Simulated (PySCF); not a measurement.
# NMR shielding calculation of C8H10

C8H10, computed with GIAO PBE0/pcSseg-1 NMR shielding, non-relativistic, gas phase (PySCF 2.14.0).

The geometry comes from this level: GFN2-xTB. Figures and captions count atoms from 1; the log counts them from 0 in places.

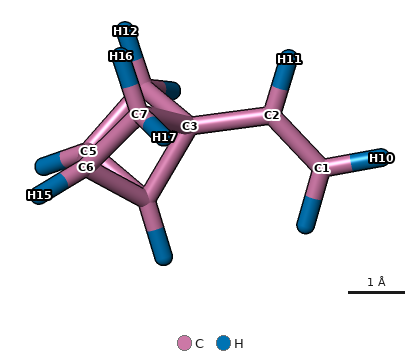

Fig. 1: The structure (stick view, seen at a tilt; atoms are numbered from 1 in the order of the input). Bond lengths as drawn: C–C 1.32 to 1.56 Å and C–H 1.07 to 1.09 Å.

## The input
```
{"job": {"kind": "nmr", "xc": "PBE0", "basis": "pcSseg-1"}, "charge": 0, "multiplicity": 1}
C      2.587391     0.502625     0.006260
C      1.457381     0.703820    -0.648682
C      0.142164     0.180735    -0.236853
C     -0.587436    -0.879225    -1.094369
C     -1.278261    -1.277686     0.192426
C     -1.545998     0.001532     0.965103
C     -1.011159     1.143510     0.127150
C     -0.201173    -0.658516     1.032216
H      2.616712    -0.076375     0.913937
H      3.525338     0.905116    -0.336693
H      1.445337     1.288155    -1.561265
H     -1.201498    -0.510968    -1.916991
H      0.088249    -1.653456    -1.453260
H     -1.829356    -2.185539     0.372072
H     -2.299801     0.064066     1.731888
H     -1.625896     1.511503    -0.695240
H     -0.672837     1.977365     0.739624
H      0.382085    -1.030344     1.851019
```

The first line tells a small driver script what to run in PySCF; the rest is the geometry in Å.

Launched with:
```bash
OMP_NUM_THREADS=1 python <driver script> task.json out
```

## Log
```
coarse grid: 14888 points
cycle   1  E = -310.2421586614  dE =  1.521e+00  |g| = 3.953e-01  |ddm| = 4.020e+00
cycle   2  E = -310.2376356037  dE =  4.523e-03  |g| = 4.404e-01  |ddm| = 9.850e-01
cycle   3  E = -310.2868749263  dE = -4.924e-02  |g| = 5.080e-02  |ddm| = 6.045e-01
cycle   4  E = -310.2872893993  dE = -4.145e-04  |g| = 2.454e-02  |ddm| = 9.709e-02
cycle   5  E = -310.2874291219  dE = -1.397e-04  |g| = 4.659e-03  |ddm| = 2.966e-02
cycle   6  E = -310.2874332462  dE = -4.124e-06  |g| = 2.425e-03  |ddm| = 6.035e-03
final grid: 143384 points
cycle   7  E = -310.3382659498  dE = -5.143e-05  |g| = 9.749e-03  |ddm| = 5.627e-02
cycle   8  E = -310.3382506674  dE =  1.528e-05  |g| = 1.278e-02  |ddm| = 2.781e-02
cycle   9  E = -310.3382899945  dE = -3.933e-05  |g| = 1.136e-03  |ddm| = 1.579e-02
cycle  10  E = -310.3382902960  dE = -3.014e-07  |g| = 3.380e-04  |ddm| = 1.299e-03
cycle  11  E = -310.3382903205  dE = -2.455e-08  |g| = 1.333e-04  |ddm| = 4.756e-04
cycle  12  E = -310.3382903247  dE = -4.230e-09  |g| = 2.303e-05  |ddm| = 1.447e-04
cycle  13  E = -310.3382903249  dE = -1.319e-10  |g| = 2.834e-06  |ddm| = 2.744e-05
```

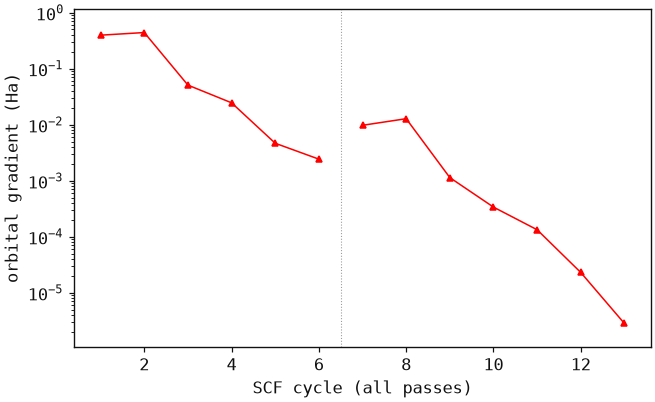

Fig. 2: Convergence of the self-consistent field: orbital gradient against the SCF cycle. The dotted line marks the change from a coarse to the final integration grid. The first 6 cycles use a coarse grid, the final grid takes over at cycle 7, and the field converges after 13 cycles in all.

```
converged SCF energy = -310.3382903249

GIAO shielding tensors (ppm)
atom      isotropic    diamagn.    paramagn.     s11        s22        s33       span
  0 C       68.331     254.264    -185.933    -41.278     80.603    165.666    206.944
  1 C       36.519     249.372    -212.852    -86.096     41.766    153.888    239.984
  2 C      131.595     246.804    -115.209    103.024    137.275    154.487     51.463
  3 C      142.257     244.955    -102.698    123.288    144.994    158.488     35.200
  4 C      171.259     254.264     -83.006    137.947    162.753    213.076     75.129
  5 C      171.157     254.293     -83.136    137.907    162.547    213.017     75.110
  6 C      142.746     245.017    -102.271    123.748    145.899    158.592     34.843
  7 C      154.115     244.419     -90.304    104.798    147.842    209.704    104.906
  8 H       26.501      32.330      -5.829     22.834     25.305     31.365      8.531
  9 H       26.485      28.021      -1.536     23.773     25.386     30.297      6.524
 10 H       25.484      29.676      -4.192     23.317     24.427     28.707      5.390
 11 H       29.779      29.594       0.185     25.673     26.471     37.193     11.520
 12 H       29.470      30.385      -0.915     27.051     27.488     33.869      6.818
 13 H       30.067      32.722      -2.655     24.355     26.203     39.642     15.287
 14 H       30.065      32.738      -2.673     24.351     26.206     39.639     15.289
 15 H       29.790      29.596       0.194     25.664     26.464     37.242     11.578
 16 H       29.463      30.381      -0.918     27.053     27.444     33.892      6.839
 17 H       28.660      33.056      -4.396     24.784     25.565     35.631     10.847
```

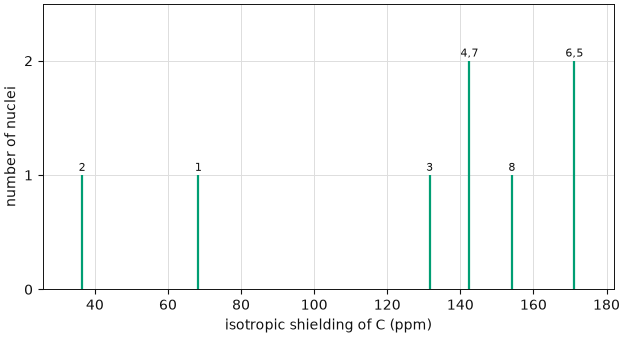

Fig. 3: Isotropic shieldings of the carbon nuclei in this fixed geometry, labelled by atom number; shielding grows to the right, so chemical shift grows to the left. The least shielded is C2 (36.5 ppm), the most shielded C5 (171.3 ppm).

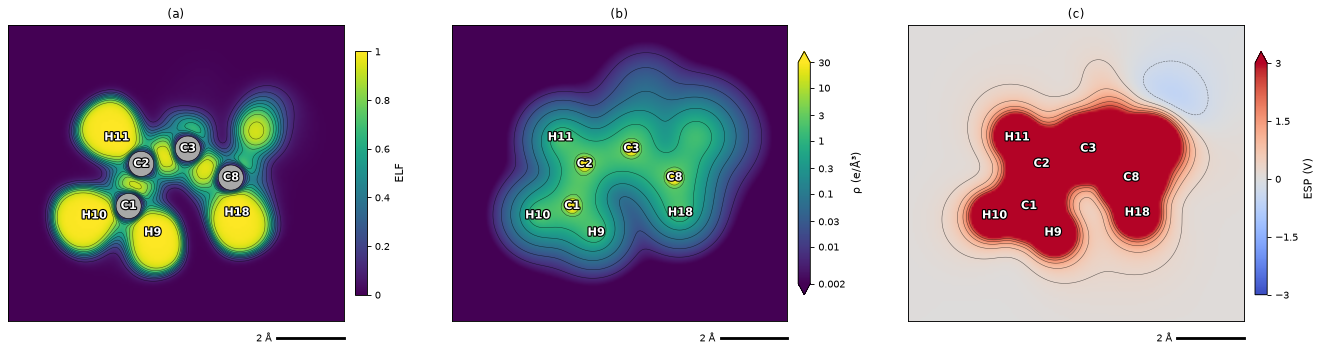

Fig. 4: (a) ELF; (b) electron density; (c) electrostatic potential on the plane of atoms C2, C3 and C8. Grey discs, where drawn, cover atomic cores. C–C (1.32 Å): ρ at the midpoint is about 2.3 e/Å³; the ELF peaks at about 0.95 between the atoms (a multiple bond by its length, whose ELF region spreads away from the axis).

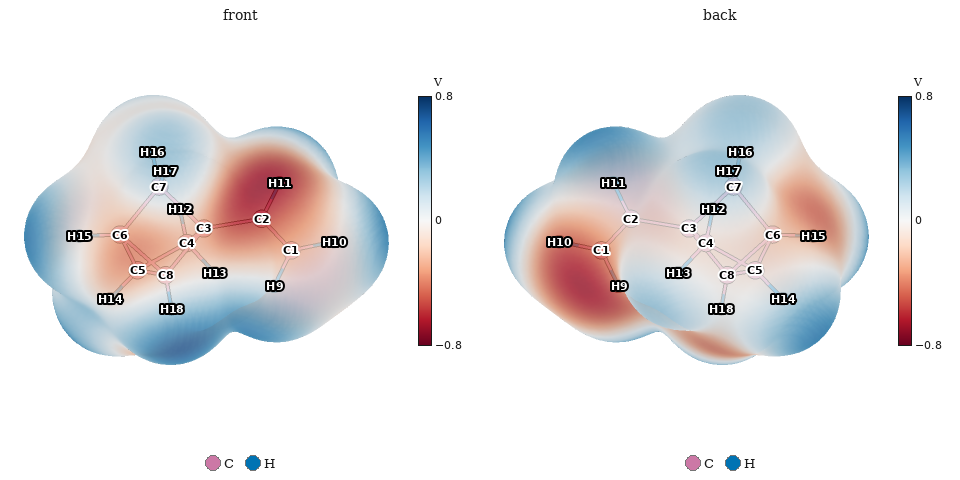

Fig. 5: The electrostatic potential painted on the density surface at 0.001 e/bohr³, seen at a tilt and from behind; the colour scale runs from red (negative) to blue (positive). A positive charge is drawn to the negative regions and a negative charge to the positive ones.

## Key numbers

| quantity | value |
| --- | --- |
| outcome | converged |
| total energy | −310.338290 hartree |
| HOMO | −6.96 eV |
| LUMO | 0.45 eV |
| dipole moment | 0.28 D |
| isotropic shielding, C | 36.5 to 171.3 ppm |
| isotropic shielding, H | 25.5 to 30.1 ppm |
| hardware | 1 CPU thread, shared host |
| wall time | 32 s |
| peak memory | 0.84 GiB |

Hardware: one thread of Arm Neoverse V2. The machine was shared with other jobs.
